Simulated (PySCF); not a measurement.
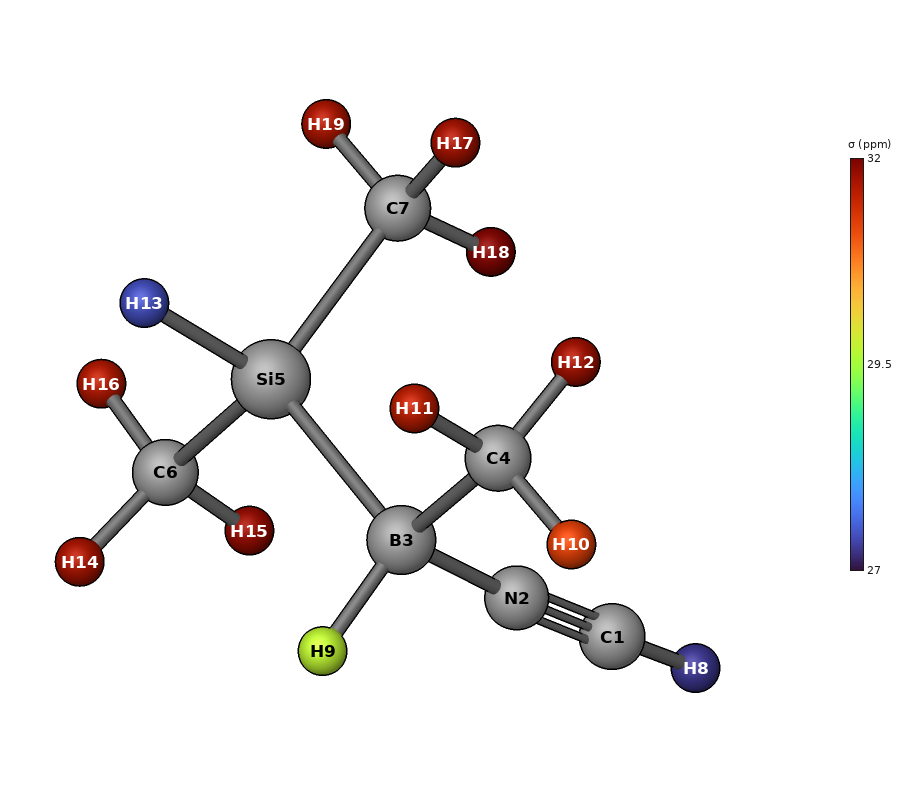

Atoms are coloured by their isotropic NMR shieldings (H only, the others grey). The computed structure is the end point of a GFN2-xTB optimisation. No frequency run is at hand to confirm it as a minimum. Level of theory: GIAO PBE0/pcSseg-1 NMR shielding, non-relativistic, gas phase (PySCF 2.14.0).

Give the isotropic NMR shieldings of the H atoms atom by atom.

```json
{"atom": "H8", "σ (ppm)": "27.25"}
{"atom": "H9", "σ (ppm)": "29.71"}
{"atom": "H10", "σ (ppm)": "31.20"}
{"atom": "H11", "σ (ppm)": "31.60"}
{"atom": "H12", "σ (ppm)": "31.76"}
{"atom": "H13", "σ (ppm)": "27.42"}
{"atom": "H14", "σ (ppm)": "31.71"}
{"atom": "H15", "σ (ppm)": "31.84"}
{"atom": "H16", "σ (ppm)": "31.66"}
{"atom": "H17", "σ (ppm)": "31.73"}
{"atom": "H18", "σ (ppm)": "31.96"}
{"atom": "H19", "σ (ppm)": "31.69"}
```

The geometry is semi-empirical. Around B, Si such bond lengths and angles can be off by a tenth of an ångström or more and by several degrees, and values that hang on the shape move with them.

Run time: the PBE0/pcSseg-1 NMR shielding run behind this (19 atoms in its input) took 70 s (wall time) on one thread of Arm Neoverse N1, with a peak memory of 0.85 GiB. The host was shared with other jobs.
